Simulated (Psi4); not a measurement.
# Single-point calculation of C2F2

C2F2, SMILES FC#CF, computed with HF/cc-pVTZ, RHF (Psi4 1.11).

The geometry comes from this level: PBE0-D4/def2-TZVP.

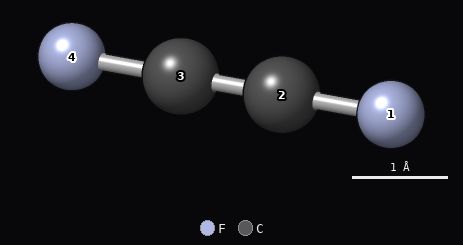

Fig. 1: The structure (ball-and-stick view, seen at a tilt; atoms are numbered from 1 in the order of the input).

### Input (run.py)
```python
import psi4

psi4.set_memory(1600000000)
psi4.set_num_threads(1)
psi4.set_output_file('psi4.out', False)

mol = psi4.geometry("""
F     -0.136400     0.128000     1.852800
C     -0.033700     0.030200     0.583200
C      0.061400    -0.060400    -0.593400
F      0.164100    -0.158200    -1.863000
symmetry c1
""")

psi4.set_options({
    'basis': 'cc-pVTZ',
    'scf_type': 'df',
    'scf_initial_accelerator': 'ediis',
})

energy_value = psi4.energy("scf")
print('E =', round(energy_value, 9))
for k, v in sorted(psi4.core.scalar_variables().items()):
    print(f'{k:45s} {v:18.10f}')
```

Run on 1 thread of Intel Xeon (Granite Rapids), 16 GiB of memory available, shared host.

Launched with:
```bash
python run.py
```

### Output
```
Psi4 1.11 release

   => Loading Basis Set <=

    Name: CC-PVTZ
    Role: ORBITAL
    Keyword: BASIS

         ---------------------------------------------------------
                                   SCF
                              RHF Reference
                        1 Threads,   1525 MiB Core
         ---------------------------------------------------------

  ==> Geometry <==

    Molecular point group: c1
    Full point group: S2

    Geometry (in Angstrom), charge = 0, multiplicity = 1:

       Center              X                  Y                   Z               Mass
    ------------   -----------------  -----------------  -----------------  -----------------
         F            0.000040077165     0.000013538551     1.869450475597    18.998403162730
         C            0.000040077165     0.000013538551     0.591954373842    12.000000000000
         C           -0.000040077165    -0.000013538551    -0.591954373842    12.000000000000
         F           -0.000040077165    -0.000013538551    -1.869450475597    18.998403162730

  Running in c1 symmetry.

  Rotational constants: A = 893794094.21657  B =      0.11939  C =      0.11939 [cm^-1]
  Rotational constants: A = 26795272845106.96484  B =   3579.10070  C =   3579.10070 [MHz]
  Nuclear repulsion =   95.510996951943397

  Charge       = 0
  Multiplicity = 1
  Electrons    = 30
  Nalpha       = 15
  Nbeta        = 15

  ==> Algorithm <==

  SCF Algorithm Type is DF.
  DIIS enabled.
  MOM disabled.
  Fractional occupation disabled.
  Guess Type is SAD.
  Energy threshold   = 1.00e-06
  Density threshold  = 1.00e-06
  Integral threshold = 1.00e-12

  ==> Primary Basis <==

  Basis Set: CC-PVTZ
    Blend: CC-PVTZ
    Number of shells: 40
    Number of basis functions: 120
    Number of Cartesian functions: 140
    Spherical Harmonics?: true
    Max angular momentum: 3

   => Loading Basis Set <=

    Name: (CC-PVTZ AUX)
    Role: JKFIT
    Keyword: DF_BASIS_SCF

  ==> Integral Setup <==

  DFHelper Memory: AOs need 0.035 GiB; user supplied 1.118 GiB.
  SCF_SUBTYPE=INCORE selected. In-core MEM_DF algorithm will be used.
  Using in-core AOs.

  ==> MemDFJK: Density-Fitted J/K Matrices <==

    J tasked:                   Yes
    K tasked:                   Yes
    wK tasked:                   No
    Memory [MiB]:              1144
    Algorithm:                 Core
    Schwarz Cutoff:           1E-12
    Mask sparsity (%):       6.8472
    Fitting Condition:        1E-10

   => Auxiliary Basis Set <=

  Basis Set: (CC-PVTZ AUX)
    Blend: CC-PVTZ-JKFIT
    Number of shells: 100
    Number of basis functions: 316
    Number of Cartesian functions: 384
    Spherical Harmonics?: true
    Max angular momentum: 4

  Minimum eigenvalue in the overlap matrix is 3.3425847996E-04.
  Reciprocal condition number of the overlap matrix is 7.1336972498E-05.
    Using symmetric orthogonalization.

  ==> Pre-Iterations <==

  SCF Guess: Superposition of Atomic Densities via on-the-fly atomic UHF (no occupation information).

   -------------------------
    Irrep   Nso     Nmo
   -------------------------
     A        120     120
   -------------------------
    Total     120     120
   -------------------------

  ==> Iterations <==

                           Total Energy        Delta E     RMS |[F,P]|

   @DF-RHF iter SAD:  -273.94002444000324   -2.73940e+02   0.00000e+00
   @DF-RHF iter   1:  -274.53816494785184   -5.98141e-01   2.48174e-03 DIIS/EDIIS
   @DF-RHF iter   2:  -274.56578024590021   -2.76153e-02   5.58773e-04 DIIS/EDIIS
   @DF-RHF iter   3:  -274.56742522382444   -1.64498e-03   1.96016e-04 DIIS/EDIIS
   @DF-RHF iter   4:  -274.56771386523610   -2.88641e-04   8.53438e-05 DIIS
   @DF-RHF iter   5:  -274.56777250800894   -5.86428e-05   1.78336e-05 DIIS
   @DF-RHF iter   6:  -274.56777703251527   -4.52451e-06   4.09205e-06 DIIS
   @DF-RHF iter   7:  -274.56777723246029   -1.99945e-07   7.74961e-07 DIIS
  Energy and wave function converged.

  ==> Post-Iterations <==

    Orbital Energies [Eh]
    ---------------------

    Doubly Occupied:

       1A    -26.383579     2A    -26.383576     3A    -11.345473
       4A    -11.341345     5A     -1.706280     6A     -1.704365
       7A     -1.072842     8A     -0.876334     9A     -0.833870
      10A     -0.770762    11A     -0.770762    12A     -0.751391
      13A     -0.751391    14A     -0.423965    15A     -0.423965

    Virtual:

      16A      0.203360    17A      0.217878    18A      0.257134
      19A      0.257134    20A      0.404218    21A      0.404218
      22A      0.406538    23A      0.509236    24A      0.517737
      25A      0.517737    26A      0.649212    27A      0.683449
      28A      0.722550    29A      0.722550    30A      0.866876
      31A      0.987036    32A      0.987036    33A      1.030248
      34A      1.030248    35A      1.034754    36A      1.079710
      37A      1.079710    38A      1.135232    39A      1.135232
      40A      1.360590    41A      1.519388    42A      1.520849
      43A      1.520849    44A      1.765281    45A      2.072578
      46A      2.137934    47A      2.137934    48A      2.219864
      49A      2.219864    50A      2.239722    51A      2.291581
      52A      2.291581    53A      2.513690    54A      2.513690
      55A      2.624829    56A      2.756618    57A      2.756618
      58A      2.767007    59A      2.767007    60A      2.879769
      61A      2.904710    62A      2.904710    63A      2.960203
      64A      3.016645    65A      3.016645    66A      3.040939
      67A      3.040939    68A      3.114229    69A      3.185675
      70A      3.185675    71A      3.271307    72A      3.271307
      73A      3.308185    74A      3.308185    75A      3.525397
      76A      3.525397    77A      3.652714    78A      4.031057
      79A      4.031057    80A      4.243061    81A      4.243061
      82A      4.356080    83A      4.854412    84A      5.059567
      85A      5.059567    86A      5.288844    87A      5.377442
      88A      5.377442    89A      5.858032    90A      5.858032
      91A      5.988807    92A      6.830653    93A      7.174624
      94A      7.332887    95A      7.332887    96A      7.335731
      97A      7.335731    98A      7.423834    99A      7.423834
     100A      7.564845   101A      7.564845   102A      7.996845
     103A      7.996845   104A      8.053417   105A      8.547259
     106A      8.547259   107A      8.559628   108A      8.859913
     109A      8.859913   110A      8.900976   111A      8.900976
     112A      9.443397   113A      9.443397   114A      9.489448
     115A      9.489448   116A      9.642843   117A      9.881279
     118A     12.656337   119A     13.103864   120A     17.186235

    Final Occupation by Irrep:
              A
    DOCC [    15 ]
    NA   [    15 ]
    NB   [    15 ]

  @DF-RHF Final Energy:  -274.56777723246029

   => Energetics <=

    Nuclear Repulsion Energy =             95.5109969519433974
    One-Electron Energy =                -569.0776063397058806
    Two-Electron Energy =                 198.9988321553021819
    Total Energy =                       -274.5677772324602870

Computation Completed

Properties will be evaluated at   0.000000,   0.000000,   0.000000 [a0]

Properties computed using the SCF density matrix

 Multipole Moments:

 ------------------------------------------------------------------------------------
     Multipole            Electronic (a.u.)      Nuclear  (a.u.)        Total (a.u.)
 ------------------------------------------------------------------------------------

 L = 1.  Multiply by 2.5417464519 to convert [e a0] to [Debye]
 Dipole X            :          0.0000000            0.0000000            0.0000000
 Dipole Y            :         -0.0000000           -0.0000000           -0.0000000
 Dipole Z            :          0.0000000            0.0000000            0.0000000
 Magnitude           :                                                    0.0000000

 ------------------------------------------------------------------------------------

	total time  =          1 seconds =       0.02 minutes
```

### Standard output
```
E = -274.567777232
CURRENT ENERGY                                   -274.5677772325
CURRENT REFERENCE ENERGY                         -274.5677772325
DD SOLVATION ENERGY                                 0.0000000000
HF KINETIC ENERGY                                 274.2599561487
HF POTENTIAL ENERGY                              -548.8277333812
HF TOTAL ENERGY                                  -274.5677772325
HF VIRIAL RATIO                                     2.0011223698
NUCLEAR REPULSION ENERGY                           95.5109969519
ONE-ELECTRON ENERGY                              -569.0776063397
PCM POLARIZATION ENERGY                             0.0000000000
PE ENERGY                                           0.0000000000
SCF ITERATION ENERGY                             -274.5677772325
SCF ITERATIONS                                      7.0000000000
SCF TOTAL ENERGY                                 -274.5677772325
TWO-ELECTRON ENERGY                               198.9988321553
```

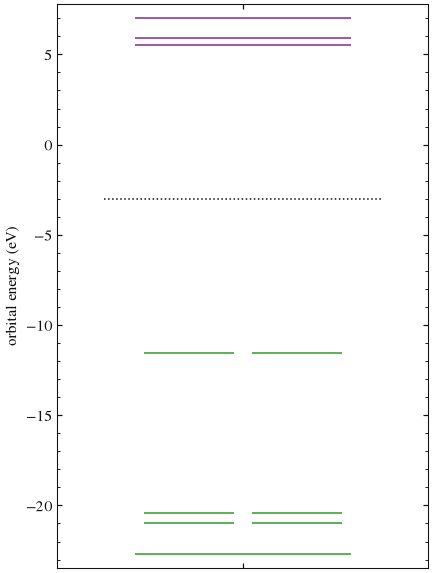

Fig. 2: Orbital energies near the frontier; the dotted line parts filled from empty levels, and levels within 0.02 eV of each other stand side by side. Highest filled −11.54 eV, lowest empty 5.53 eV, 17.07 eV apart.

### Results in brief

- outcome: converged
- total energy: −274.567777 hartree
- basis functions: 120
- HOMO: −11.54 eV
- LUMO: 5.53 eV
- dipole moment: 0.00 D
- wall time: 2.6 s
- peak memory: 0.23 GiB
